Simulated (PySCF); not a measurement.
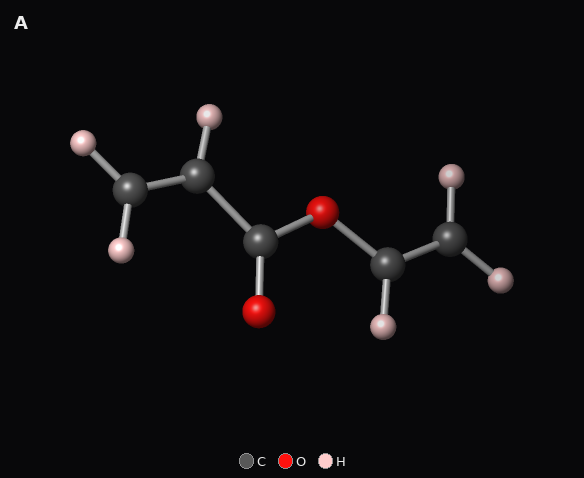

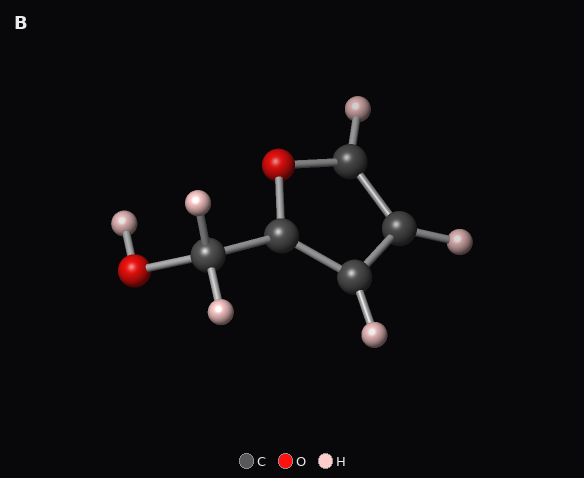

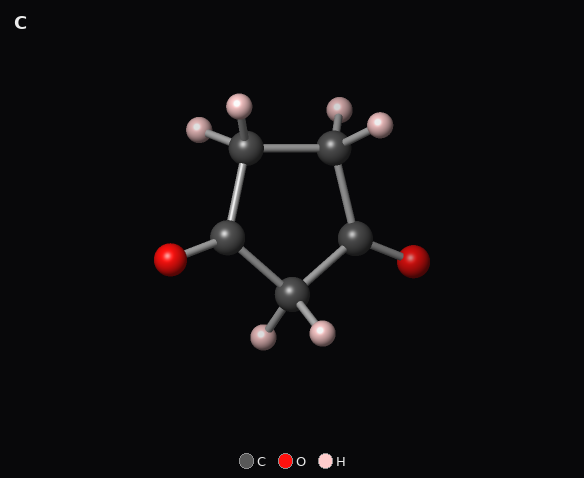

3 stationary structures of one formula. Geometries: GFN2-xTB. Electronic energies: ωB97X-D/def2-SVPD (PySCF 2.14.0), without zero-point energy. No frequency run is at hand to confirm each as a minimum. Each is one conformer, not always the lowest.

> Which structure is the most stable?

C is lowest; B lies 85.3 kJ/mol above it, A lies 115.0 kJ/mol above it. A is `C=COC(=O)C=C`, B is `OCc1ccco1`, C is `O=C1CCC(=O)C1`.

Run times: 3 timed runs behind this (TDDFT wB97X-D/def2-SVPD; inputs of 13 atoms) took 28 to 39 s of wall time each, on one thread (processor not recorded).
